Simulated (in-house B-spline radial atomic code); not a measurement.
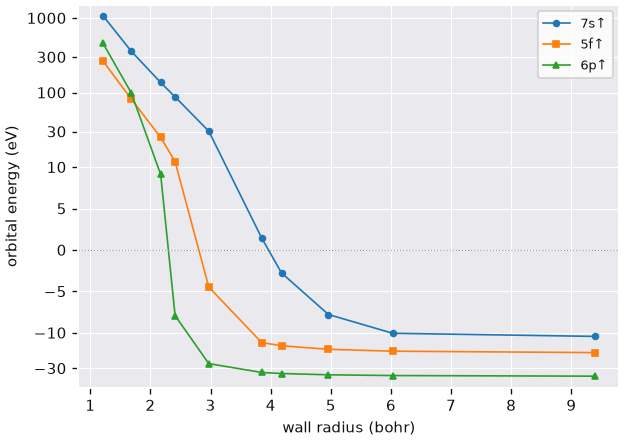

System: Bk⁺ (Z = 97, 96 electrons), configuration [Rn] 5f9 7s1 (high spin). It is put inside a hard spherical wall of varying radius. Level of theory: scalar-relativistic (spin-free one-electron X2C) Hartree-Fock, spin-polarised, average of configuration, Fermi nucleus, hard spherical wall, basis-set limit. Computed with an in-house B-spline radial code. The plot shows the outer orbital energies (spin up), on a scale that is linear within ±10 eV and logarithmic beyond.

Describe the level shifts under confinement.

Answer. The levels rise as the wall closes in: 7s↑ goes from −11.2 eV at 9.39 bohr to 1078 eV at 1.21 bohr and passes zero between 4.18 and 3.85 bohr. On compression 5f↑ drops below 6p↑ between 2.17 and 1.68 bohr; the level of higher l rises less. The fastest to rise is 7s↑ (by 1089 eV), the slowest 5f↑ (by 284.7 eV): the wall presses hardest on the most extended orbitals.

Run times: 10 timed runs behind this took 0.26 to 0.4 s of wall time each (median 0.33 s), on one thread (processor not recorded).
